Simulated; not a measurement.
Run report: Si3H7, single-point calculation

System: Si3H7, multiplicity 2.
Method: BCCD(T)/LANL2DZ, UHF, core potentials LANL2DZ.

A bond length was changed on purpose from its optimised value.

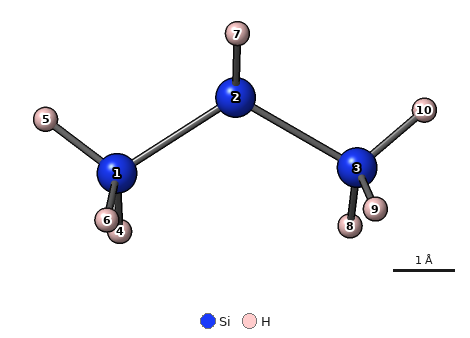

**Figure 1.** The structure as given in the input (ball-and-stick view, seen at a tilt; atoms are numbered from 1 in the order of the input). Bond lengths as drawn: H–Si 1.34 to 1.49 Å and Si–Si 2.32 Å.

### The input
```yaml
crystal:
  periodic: [false, false, false]
  atoms:
    - {symbol: Si, position_ang: [-1.315443, 0.961614, -1.105906]}
    - {symbol: Si, position_ang: [0.730857, -0.024886, -0.616306]}
    - {symbol: Si, position_ang: [1.011857, -0.896586, 1.519394]}
    - {symbol: H, position_ang: [-2.400443, 0.041514, -0.673806]}
    - {symbol: H, position_ang: [-1.432243, 1.196514, -2.569706]}
    - {symbol: H, position_ang: [-1.494043, 2.264614, -0.405606]}
    - {symbol: H, position_ang: [1.897257, 0.778914, -1.081306]}
    - {symbol: H, position_ang: [-0.166643, -1.742786, 1.844594]}
    - {symbol: H, position_ang: [1.115000, 0.064100, 2.449300]}
    - {symbol: H, position_ang: [2.239957, -1.733586, 1.572094]}
basis:
  gaussian: {orbitals: LANL2DZ.json}
total_charge: 0
magnetization: {spin_polarized: true, initial_magnetization: 1}
correlation: {method: bccd_t}
```

Run on 1 thread of Arm Neoverse V2, 128 GiB of memory available, shared host.

Command:
```bash
dft run molecule.yaml --threads 1 --pin off --max-ram 2610MiB --events-out events.jsonl --progress --plain --runs-dir runs
```

### The program's output
```
Functional definition: HF
  name "HF"
  exchange = exact_x
  correlation = 0
514 factors; integrals over basis functions are off by at most 2.6e-4 eV
mean field evaluation 1: about -413.9605 eV, gradient 8.4e0 eV
mean field evaluation 2: about -413.9012 eV, gradient 8.3e0 eV
mean field evaluation 4: about -414.8170 eV, gradient 6.2e-1 eV
mean field evaluation 8: about -414.8280 eV, gradient 7.1e-4 eV
mean field evaluation 16: about -414.8244 eV, gradient 4.4e-1 eV
mean field -414.82800756 eV, -15.2446480974 hartree, gradient 4.8e-6 eV, S^2 0.762068; 0 other end points of the search recorded, 0 dependent functions left out
reference -414.82800756 eV, -15.2446480974 hartree; 10, 9 occupied and 28, 29 virtual orbitals, 514 factors
second order -3.88223816 eV of doubles, -0.00000000 eV of singles
cycle   1  -4.79458137 eV  change   -9.1e-1 eV  update   7.9e-2
cycle   2  -5.21433112 eV  change   -4.2e-1 eV  update   3.2e-2
cycle   3  -5.23270163 eV  change   -1.8e-2 eV  update   7.9e-3
cycle   4  -5.23434864 eV  change   -1.6e-3 eV  update   2.9e-3
cycle   5  -5.23469647 eV  change   -3.5e-4 eV  update   1.3e-3
cycle   6  -5.23467396 eV  change    2.3e-5 eV  update   4.0e-4
cycle   7  -5.23484844 eV  change   -1.7e-4 eV  update   1.4e-4
cycle   8  -5.23490302 eV  change   -5.5e-5 eV  update   4.8e-5
cycle   9  -5.23487443 eV  change    2.9e-5 eV  update   1.7e-5
cycle  10  -5.23487085 eV  change    3.6e-6 eV  update   7.0e-6
perturbative correction -0.08012707 eV, -0.0029446155 hartree
Total energy: -420.14300549 eV, -15.4399706684 hartree
```

### Key numbers

| quantity | value |
| --- | --- |
| outcome | converged |
| total energy | −15.439971 hartree |
| SCF energy | −15.244648 hartree |
| MP2 energy | −15.387318 hartree |
| correlation energy | −0.195323 hartree |
| (T) correction | −0.002945 hartree |
| basis functions | 38 |
| T1 diagnostic | 0.009 |
| ⟨S²⟩ | 0.762 |
| SCF solution under orbital rotations | stable |
| wall time | 1.8 s |
| peak memory | 0.16 GiB |
